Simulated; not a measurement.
## Single-point calculation of HfTe2

The run: single-point calculation of HfTe2 (slab, 3 atoms in the cell). Method and program: DFT, PBE, plane waves, PAW.

The run did not end well. The geometry comes from this level: r2SCAN. It belongs to a series of runs on one base structure; here: drawn settings. Figures and captions count atoms from 1; the log counts them from 0 in places.

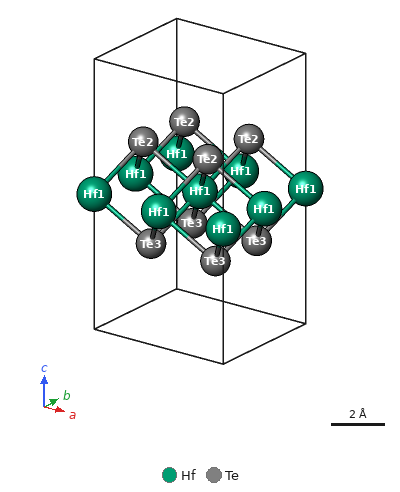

The input geometry (ball-and-stick view of the 2 × 2 repeat of the cell, with the vacuum cut short, seen slightly off an axis; atoms are numbered from 1 in the order of the input).

**Input file**
```yaml
crystal:
  lattice:
    - [4.0291931035, 0.0, 0.0]
    - [-2.0145965517, 3.4893835844, 0.0]
    - [0.0, 0.0, 31.3519144792]
  atoms:
    - { symbol: Hf, position: [0.0, 0.0, 0.2870638093] }
    - { symbol: Te, position: [0.3333333333, 0.6666666667, 0.342047055] }
    - { symbol: Te, position: [0.6666666667, 0.3333333333, 0.2320805636] }
  periodic: [true, true, false]
kpoints:
  mp_grid: { grid: [6, 6, 1] }
hamiltonian:
  xc: pbe
scf:
  occupations: { method: fermi_dirac, width: 0.02 }
output:
  optics:
    e_range: [0, 30]
    de: 0.05
    sigma: 0.03
    scissors: 0
    scheme: gaussian
    drude_damping: 0.2
    bands: { spectra_wanted_up_to: 30 }
```

Machine: 4 threads of Intel Xeon @ 2.50GHz (Skylake/Cascade Lake), 128 GiB of memory available, shared host.

Command:
```bash
dft run input.yaml --threads 4 --pin off --max-ram 5529MiB --backend cpu --events-out ev --progress --plain --runs-dir out
```

**Log**
```
Engine: dft, x86_64-unknown-linux-gnu
Pseudopotentials: kind: paw
Pseudopotential: Hf, paw, valence charge 26, recommended cutoff 420 eV (normal), Hf.paw
Pseudopotential: Te, paw, valence charge 16, recommended cutoff 420 eV (normal), Te.paw
Functional definition: PBE
  parameter kappa = 0.804
  parameter beta = 0.06672455060314922
  exchange = pbe_x(kappa = kappa, mu = beta*pi^2/3)
  correlation = pbe_c(beta = beta)
Crystal: 3 atoms, lattice volume = 440.789 Å³
Basis set: ecut = 420 eV, 8661 PW (Γ)
Bands: 35, of which v1, the nominal top of the filled ones, is band 29 counted from 1 (28 counted from 0)
Symmetry: 12 space group operations
Space group: P-3m1 (ITA 164), of the structure as read, at distance tolerance 7.6e-5 Å
k-points: 7 of 36
Non-local potential: Hf, projectors of the file, l = 0: 3, l = 1: 2, l = 2: 2, l = 3: 3
Non-local potential: Te, projectors of the file, l = 0: 2, l = 1: 2, l = 2: 2, l = 3: 2
PAW form: soft (Blöchl's): semilocal exchange-correlation on the pseudo side does not see the compensation charge
PAW one-centre angular grid: Hf, 590 points (default); XC on 64 Gauss nodes
PAW one-centre angular grid: Te, 590 points (default); XC on 64 Gauss nodes
Initial density: superposition of atomic densities (neutral atoms: chi_scale 0, normalization atom), corrected by the library's trained network
Initial wavefunctions: pseudopotential atomic-orbital guess
Functional: x = pbe(κ = 0.804, μ = 0.2195149727645171), c = pbe(β = 0.06672455060314922)
SCF iter   1: F=—  HF=-29683.695209 eV  |F-HF|=—  |Δ(HF+E_count)|=         —  Δρ=8.96e-4  dr2=7.05e-3  ethr=1.77e-3  ⟨swp⟩=13.9  Hψ=1470  notcnv=0
preconditioner: auto → LDOS  [insulator: Δε(μ)=0.112 eV  Ē_g=11.342 eV  σ=0.020 eV  W_gap=0.65  n_scr=60 (ndim 8)  ℏωp=9.7 eV  f_vac=0.768  D(μ)=1.96/eV (n_scr^D=8)  ε∞_Penn≈1.7  β→1.0]
SCF iter   2: F=—  HF=-29683.698019 eV  |F-HF|=—  |Δ(HF+E_count)|=   2.81e-3  Δρ=6.49e-4  dr2=5.71e-3  ethr=1.22e-5  ⟨swp⟩=4.0  Hψ=682  notcnv=0  defer=10
SCF iter   3: F=—  HF=-29683.696797 eV  |F-HF|=—  |Δ(HF+E_count)|=   1.22e-3  Δρ=1.77e-4  dr2=1.60e-4  ethr=9.85e-6  ⟨swp⟩=3.0  Hψ=524  notcnv=0  defer=10
SCF iter   4: F=—  HF=-29683.696790 eV  |F-HF|=—  |Δ(HF+E_count)|=   6.33e-6  Δρ=5.19e-5  dr2=1.14e-5  ethr=2.77e-7  ⟨swp⟩=3.4  Hψ=559  notcnv=0  defer=10
SCF iter   5: F=—  HF=-29683.696785 eV  |F-HF|=—  |Δ(HF+E_count)|=   5.78e-6  Δρ=2.18e-5  dr2=3.37e-6  ethr=1.97e-8  ⟨swp⟩=3.1  Hψ=517  notcnv=0  defer=10
SCF iter   6: F=—  HF=-29683.696861 eV  |F-HF|=—  |Δ(HF+E_count)|=   7.64e-5  Δρ=8.69e-6  dr2=5.28e-7  ethr=5.80e-9  ⟨swp⟩=3.1  Hψ=498  notcnv=0  defer=10
SCF iter   7: F=—  HF=-29683.696861 eV  |F-HF|=—  |Δ(HF+E_count)|=   2.71e-7  Δρ=2.68e-6  dr2=4.38e-8  ethr=9.10e-10  ⟨swp⟩=2.6  Hψ=369  notcnv=0  defer=10
SCF iter   8: F=—  HF=-29683.696861 eV  |F-HF|=—  |Δ(HF+E_count)|=   3.12e-8  Δρ=5.14e-7  dr2=2.88e-9  ethr=7.56e-11  ⟨swp⟩=3.0  Hψ=474  notcnv=0  defer=10
SCF iter   9: F=—  HF=-29683.696861 eV  |F-HF|=—  |Δ(HF+E_count)|=   2.14e-9  Δρ=1.39e-7  dr2=7.64e-11  ethr=4.96e-12  ⟨swp⟩=3.3  Hψ=460  notcnv=0  defer=10
SCF iter  10: F=-29683.696861 eV  HF=-29683.696861 eV  |F-HF|=4.37e-11  |Δ(HF+E_count)|=  7.64e-11  Δρ=4.18e-8  dr2=6.27e-12  ethr=1.00e-12  ⟨swp⟩=14.4  Hψ=1011  notcnv=0
SCF 1 converged in 10 iterations: F = -29683.696861 eV  dr2 = 6.27e-12
  greatest PAW one-centre occupation: 0.998 electrons in one spin orbital (limit 2), on the Hf atom at site 0 (counted from 0), in its partial waves of l = 0
```

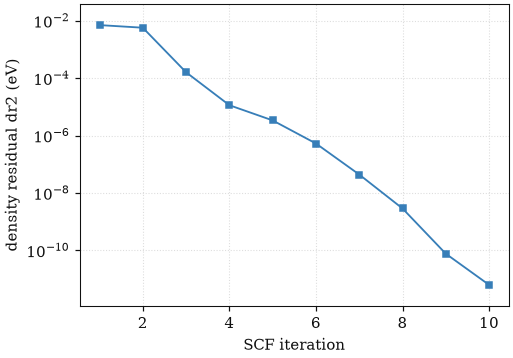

Convergence of the self-consistent field: density residual dr2 against the SCF iteration. The residual falls at every step. The field converged; the run failed or was cut off later.

```
NSCF: frozen V_eff on 7 k-points
Optics k sum: 0 of 7 k-points
Optics k sum: 1 of 7 k-points
Optics k sum: 2 of 7 k-points
Optics k sum: 3 of 7 k-points
Optics k sum: 4 of 7 k-points
Optics k sum: 5 of 7 k-points
Optics k sum: 6 of 7 k-points
Optics k sum: 7 of 7 k-points
Optics k sum: 0 of 7 k-points
Optics k sum: 1 of 7 k-points
Optics k sum: 2 of 7 k-points
Optics k sum: 3 of 7 k-points
Optics k sum: 4 of 7 k-points
Optics k sum: 5 of 7 k-points
Optics k sum: 6 of 7 k-points
Optics k sum: 7 of 7 k-points
Optics k sum: 0 of 7 k-points
Optics k sum: 1 of 7 k-points
Optics k sum: 2 of 7 k-points
Optics k sum: 3 of 7 k-points
Optics k sum: 4 of 7 k-points
Optics k sum: 5 of 7 k-points
Optics k sum: 6 of 7 k-points
Optics k sum: 7 of 7 k-points
Optics k sum: 0 of 7 k-points
Optics k sum: 1 of 7 k-points
Optics k sum: 2 of 7 k-points
Optics k sum: 3 of 7 k-points
Optics k sum: 4 of 7 k-points
Optics k sum: 5 of 7 k-points
Optics k sum: 6 of 7 k-points
Optics k sum: 7 of 7 k-points
WARN: output.optics: on 12 of the rows wanted, those up to 30.000 eV, the energy-loss function is not bounded in the bands left out, and is left empty along some axis. In full: what the bands over the 278 summed would add to eps1, eps2 and the energy-loss function is held between a lower and an upper bound (6 Lanczos steps). eps1, eps2 and their loss function (loss_summed_bands) are given on every row as the summed bands alone make them. Along an axis, on a row where the two bounds hold the loss function to about 1 % of the greater of itself and 0.5 % of |1/eps|, its cell (loss_completed) is given, with the completed eps1 and eps2 that it is formed of (a cell that is left empty reads nan in the table and null in the record). The two bounds hold it so along every axis on 588 of the 600 rows up to 30.000 eV; on the other 12, the lowest at 0.050 eV, those cells are left empty along some axis; the steps ended with no row wanted left that a further step could bound, as where the summed bands' own error is too great, or, of a sum inside the cells of its k-points, where these part, or are assumed to part, too far in what the bands left out add (a denser output.optics.nscf_kmesh narrows that). The run works to bound the rows up to 30.000 eV and no higher ones: a peak of the loss function over that energy may be left empty with no warning. To have the run work for it, set output.optics.bands.spectra_wanted_up_to to a higher energy. perfect_screening_sum, loss_f_sum_n_eff and, beside carriers, perfect_screening_limit are those of loss_summed_bands: over the bounded function the two sums would run over rows that are not all bounded, and lack what the bands left out lay past the top of the energy grid. Bounded is said of the bands left out alone, which are those that the basis at basis.ecutwfc holds: it says nothing of that cutoff, of the k-point mesh, of what the sum inside its cells errs by (eps2_relative_error), of the factors of all_electron_strengths, nor of how far the SCF is converged. The bands left out are taken at the k-points, and what their mean over the points' cells stands off that by is in neither bound: the run's estimate of it, which the test of a row counts in, is 0.02 % of |eps| at the most among the values given; where the mean stood off by over 0.5 % the points' spread read 0.1 to 3 times that
SCF converged after 10 iterations
Free energy (F): -29683.696861 eV
Harris-Foulkes:  -29683.696861 eV  (|F-HF|=4.37e-11)
Internal energy: -29683.694336 eV  (E = F + TS)
E sigma→0 (E₀):  -29683.695599 eV
Entropy (-TS):   -0.002525 eV (-0.842 meV/atom)
Fermi energy:    -4.709639 eV
--- Per-component energies (eV) ---
  E_band       = -1577.030676
  E_kinetic    = 780.493664
  E_local      = -144149.821462  (includes V_loc(G=0)·N_el)
  E_nonlocal   = -1864.508282
  E_hartree    = 71732.069261
  E_xc         = -547.129386
  E_vxc        = -472.493664  (∫ρ·V_xc dr)
  E_paw        = -16251.550841  (= ΣΔE_a)
  E_vpaw       = 665.160856  (= ΣTr[D̂ρ^β])
  E_aug_tail   = -0.000367  (compensation charges beyond the density's cutoff)
  E_ewald      = 60616.753077
  E_smearing   = -0.002525  (= −TS)
  E_closure    = -0.000000  (closes the sum)
  Σ components = -29683.696861   (vs F -29683.696861, Δ=0.00e0)
--- Band table (eV; the first three rows and the last of 7) ---
  k-point 0: bands = ["-67.8137", "-41.1673", "-41.1673", "-41.1640", "-41.1640", "-41.1394", "-41.1394", "-41.1389", "-41.1389", "-41.1246", "-41.1242", "-36.4213", "-36.4146", "-36.4146", "-17.8054", "-17.7866", "-17.7835", "-17.7727", "-17.7727", "-17.7664", "-17.7664", "-16.7126", "-15.6535", "-9.1545", "-7.0432", "-7.0432", "-6.0776", "-4.6339", "-4.6339", "-3.9621", "-3.9621", "-3.7295", "-1.0243", "-0.6630", "-0.6630"]
  k-point 1: bands = ["-67.8134", "-41.1664", "-41.1662", "-41.1647", "-41.1631", "-41.1403", "-41.1401", "-41.1386", "-41.1383", "-41.1241", "-41.1236", "-36.4302", "-36.4178", "-36.4166", "-17.8032", "-17.7855", "-17.7830", "-17.7739", "-17.7726", "-17.7703", "-17.7658", "-16.4479", "-15.5832", "-8.8653", "-7.7399", "-6.9690", "-6.4778", "-5.7070", "-5.4408", "-4.1263", "-3.1593", "-3.0053", "-1.6296", "-0.8758", "-0.2811"]
  k-point 2: bands = ["-67.8128", "-41.1664", "-41.1646", "-41.1640", "-41.1614", "-41.1411", "-41.1409", "-41.1391", "-41.1379", "-41.1230", "-41.1225", "-36.4611", "-36.4243", "-36.4073", "-17.7997", "-17.7895", "-17.7808", "-17.7747", "-17.7725", "-17.7706", "-17.7641", "-15.8321", "-15.4222", "-8.9912", "-8.2827", "-7.6626", "-6.9806", "-6.1700", "-5.9588", "-4.5913", "-2.6966", "-2.5044", "-1.0635", "-0.7086", "-0.6494"]
  k-point 6: bands = ["-67.8124", "-41.1658", "-41.1626", "-41.1626", "-41.1618", "-41.1409", "-41.1409", "-41.1396", "-41.1393", "-41.1220", "-41.1220", "-36.4566", "-36.4566", "-36.4006", "-17.7974", "-17.7925", "-17.7746", "-17.7746", "-17.7721", "-17.7721", "-17.7671", "-15.2731", "-15.2731", "-9.0341", "-8.4153", "-8.4153", "-7.2493", "-6.9345", "-6.9345", "-3.4322", "-2.7460", "-2.7460", "-1.0700", "-1.0700", "0.0412"]
  the weakly bound empty levels are not read free of the cell's end (no_gap_told)
```

**Outcome**

| quantity | value |
| --- | --- |
| outcome | stopped at the time limit |
| electrons treated | 58 |
| free energy | −29683.6969 eV |
| Fermi energy | −4.710 eV |
| wall time | 1.9 min (CPU time 6.8 min) |
| peak memory | 2.1 GiB |

Settings chosen away from the usual ones: drawn settings. The run was cut off by its time limit, so the output is incomplete. Notes on the run: the optical spectrum is taken on partly filled bands.
